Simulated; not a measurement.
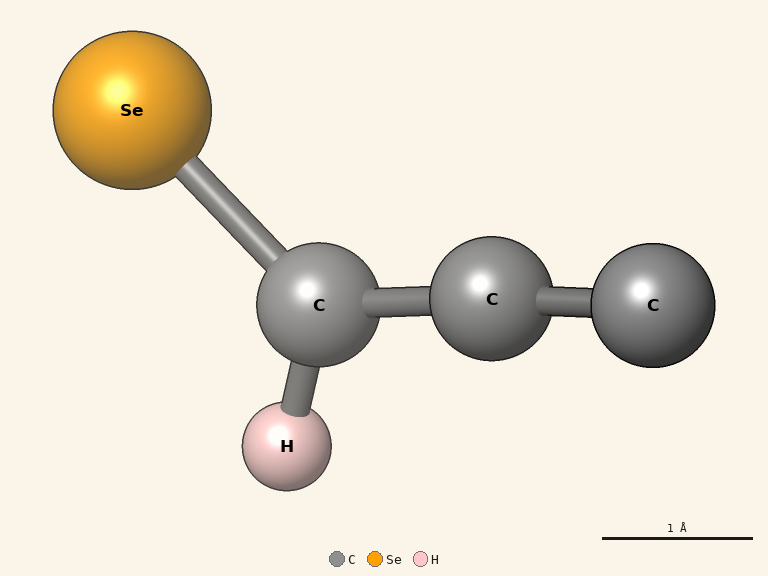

Depth is shown by fading: the farther an atom, the more it takes the colour of the background. State: charge −1, singlet. Computed geometry: PBE0-D4/def2-TZVPD optimisation. No frequency run is at hand to confirm it as a minimum. Masses are those of the most abundant isotopes; constants are for the rigid equilibrium geometry.

Q: What kind of rotor is it, and what are its rotational constants in cm⁻¹?

A: An asymmetric top (Cs): A = 1.51, B = 0.0711, C = 0.0679 cm⁻¹. Ray's parameter κ is −1.00, close to the prolate limit.

Timing: a run of the PBE0-D4/def2-TZVPD calculation behind this (5 atoms in its input) took 53 s on 2 threads of Intel Xeon Platinum 8259CL. The host was shared, and the program was a development build.
